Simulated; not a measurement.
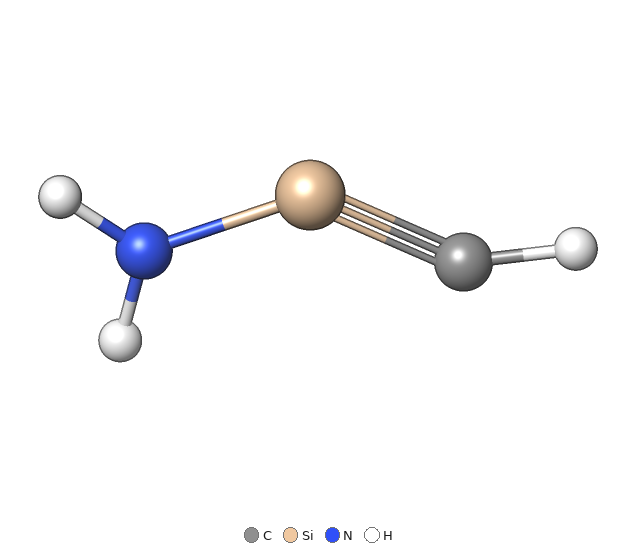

A ball-and-stick model of a molecule.

> Which formula does it have?

CH3NSi, 6 atoms: 1 carbon, 3 hydrogen, 1 nitrogen and 1 silicon.

> Give a SMILES string for it.

C#[Si]N

> Count the bonded pairs by element.

2 N–H, 1 C–Si, 1 N–Si, 1 C–H.

More results for the same structure follow; atom numbers are the same in all pictures, views and colours differ. The geometry was computed by an optimisation with PBE0-D4/def2-TZVP. No frequency run is at hand to confirm it as a minimum.

### Geometry

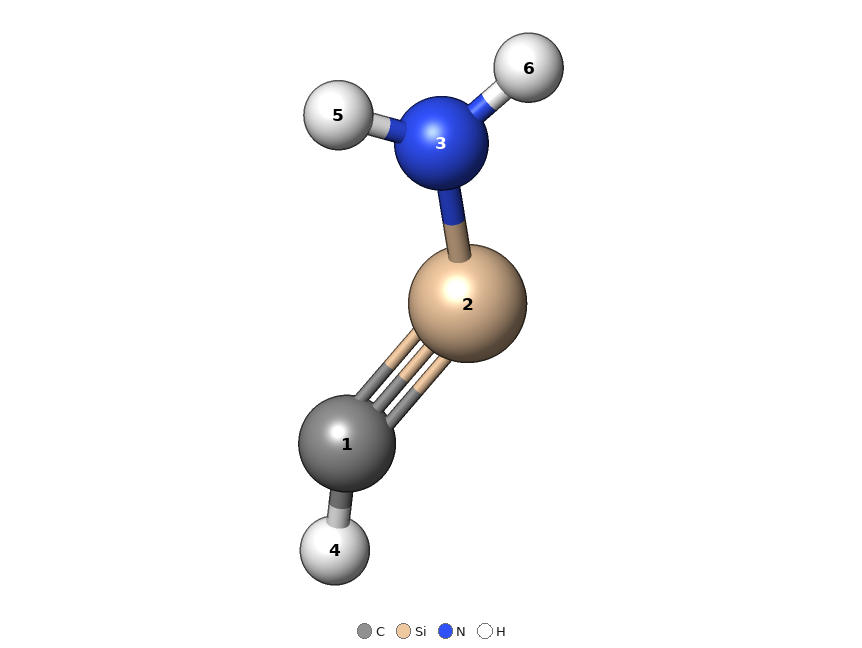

No frequency run is at hand to confirm it as a minimum.

> What is the geometry at Si2?

Si2 has 2 neighbours (C1 at 1.65, N3 at 1.69 Å); the arrangement is bent.

> How are the neighbours of atom 1 arranged?

C1 has 2 neighbours (Si2 at 1.65, H4 at 1.08 Å); the arrangement is bent.

> Describe the coordination of atom 3.

N3 has 3 neighbours (Si2 at 1.69, H5 at 1.01, H6 at 1.00 Å); the arrangement is trigonal planar.

### Charges

The questions are on Mulliken charges. No frequency run is at hand to confirm it as a minimum. Properties computed with RKS PBE0-D4/def2-TZVP.

List the Mulliken charges.

```
atom  value (e)
  C1      −0.38
 Si2       0.29
  N3      −0.61
  H4       0.17
  H5       0.27
  H6       0.26
```

### Dipole moment

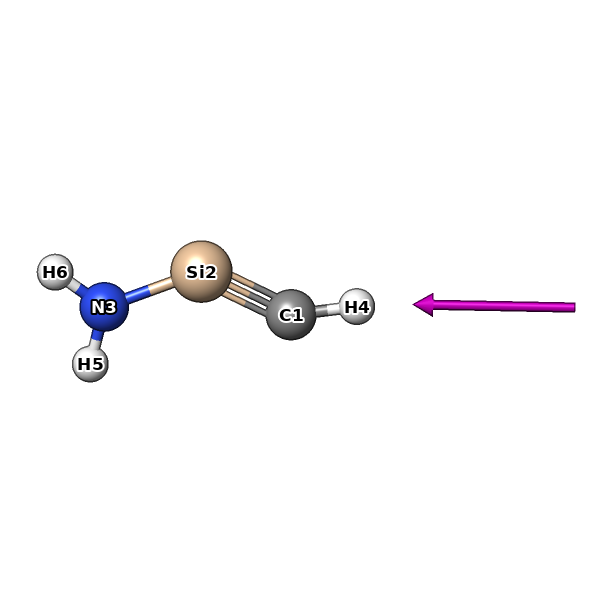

The arrow beside the molecule shows the direction of the dipole moment, from the negative to the positive end (its length means nothing). No frequency run is at hand to confirm it as a minimum. Method: RKS PBE0-D4/def2-TZVP.

> Estimate the dipole moment.

3.00 D; it points from the side of H4 to the side of H6 (the outermost atoms at the two ends).

### Electronic properties

No frequency run is at hand to confirm it as a minimum. Properties computed with RKS PBE0-D4/def2-TZVPP.

> Estimate the HOMO energy (Kohn–Sham orbital).

−6.00 eV.

> What is the LUMO energy (Kohn–Sham orbital)?

−2.80 eV.

Mulliken values depend strongly on the basis set and can even reverse the polarity of a bond.

Wall times with 6 atoms in the input: PBE0-D4/def2-TZVPP, 1.4 s; PBE0-D4/def2-TZVP relaxation, 35 s. They ran on 2 threads of Arm Neoverse V1. Launch command: `dft run in.yaml --threads 2 --pin off --events-out ev --progress --plain --max-ram 4352MiB`. This isn't a like-for-like benchmark. The hosts were shared, so the times are rough. The program was a development build.
